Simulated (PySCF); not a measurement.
# AlF₃H₂O: what the fields show

The calculation's input:

```
{"job": {"kind": "inter", "xc": "wB97M-D3(BJ)", "basis": "def2-TZVPD", "pairs": false}, "charge": 0, "multiplicity": 1, "parts": [{"atoms": "0-3", "charge": 0, "multiplicity": 1}, {"atoms": "4-6", "charge": 0, "multiplicity": 1}]}
F     -0.557238     0.665603    -1.441801
Al     0.357264    -0.122499    -0.276625
F      1.603113     0.727863     0.444099
F     -0.364922    -1.297471     0.668547
O      1.279149    -1.192706    -1.593253
H      1.935593    -1.882962    -1.464172
H      1.131943    -1.010463    -2.527900
```

Launched as:

```sh
OMP_NUM_THREADS=1 python cluster_run.py task.json out
```

Geometry: PBE0-D3(BJ)/def2-SVPD.

These are results of wB97M-D3(BJ)/def2-TZVPD, SCF density, gas phase in PySCF, not measurements.

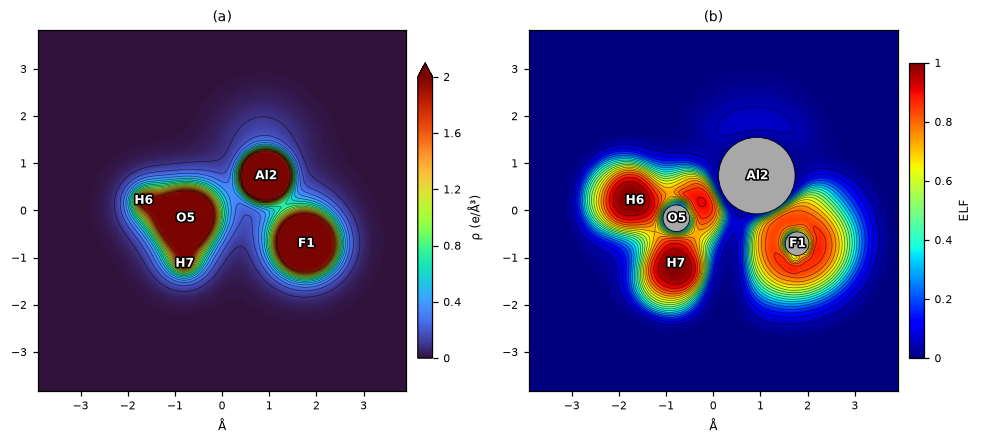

Figure 1. (a) electron density; (b) ELF on the plane of atoms Al2, O5 and H6. Grey discs cover the atomic cores in the ELF map.

What does the map show?

The plane passes through F, Al, O and H nuclei.
Al–F (1.68 Å): ρ is about 0.86 e/Å³ halfway; the ELF peaks at about 0.85 in the valence shell of F, 0.5 Å from its nucleus, and is about 0.40 at the midpoint.
Al–O (1.93 Å): ρ at the midpoint is about 0.49 e/Å³; the ELF peaks at about 0.90 in the valence shell of O, 0.6 Å from its nucleus, and is about 0.55 at the midpoint.
O–H (0.96 Å): ρ is about 3.9 e/Å³ halfway; the ELF climbs to about 1 towards the hydrogen, as it does in any bond to H: a covalent bond by its length.
The ELF also peaks beside F1, away from the bonds: lone-pair regions.

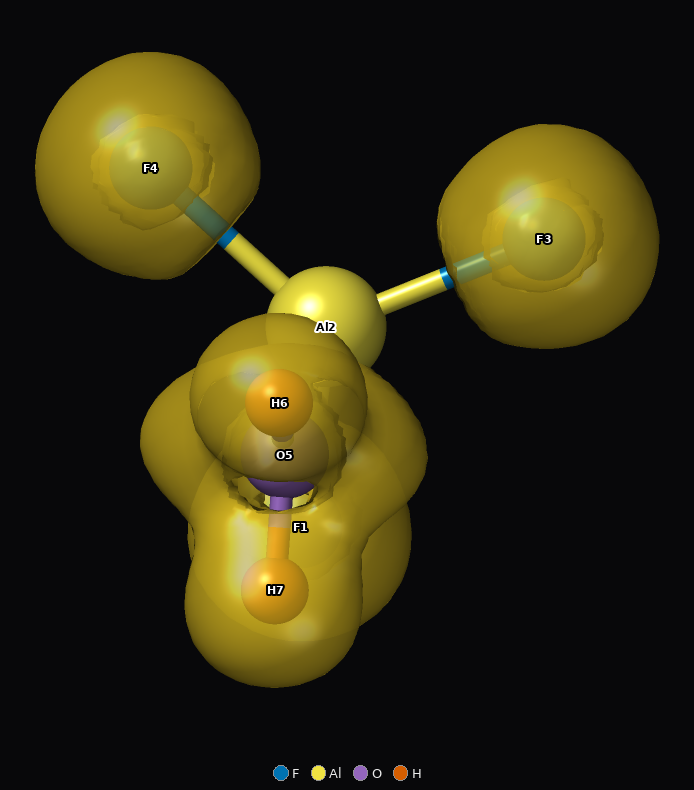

Figure 2. Isosurface of the ELF at 0.75 (yellow), seen at an oblique angle. Core shells and regions of very low density are left out.

Where are the electrons localised?

The surface consists of three regions wrapped around F (the valence shell of each) and one joined region spread over several atoms (H, O), in which their bonds and any lone pairs are merged.


Al–F (1.67 Å): the ELF peaks at about 0.85 in the valence shell of F, 0.5 Å from its nucleus, and is about 0.40 at the midpoint.

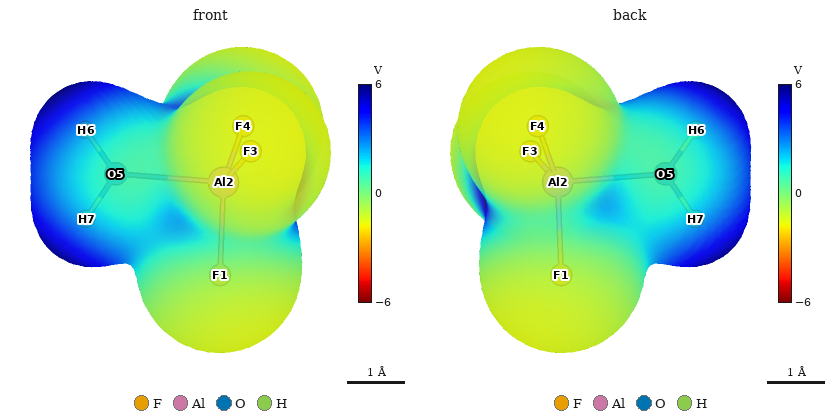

Figure 3. The electrostatic potential painted on the density surface at 0.004 e/bohr³, seen from the front and from behind; red is negative and blue positive.

Where is the surface potential most negative and most positive?

The most negative region (about −1.6 V) lies over F3 and F4, the most positive (about +5.8 V) over Al2, H6 and H7.

How polar is the molecule by this calculation?

Its dipole moment is 5.91 D.

The PySCF run behind this (7 atoms in its input) needed 42 s (wall time) on one thread of Intel Xeon Platinum 8488C, with a peak memory of 0.89 GiB. The host was shared, so the time is rough.
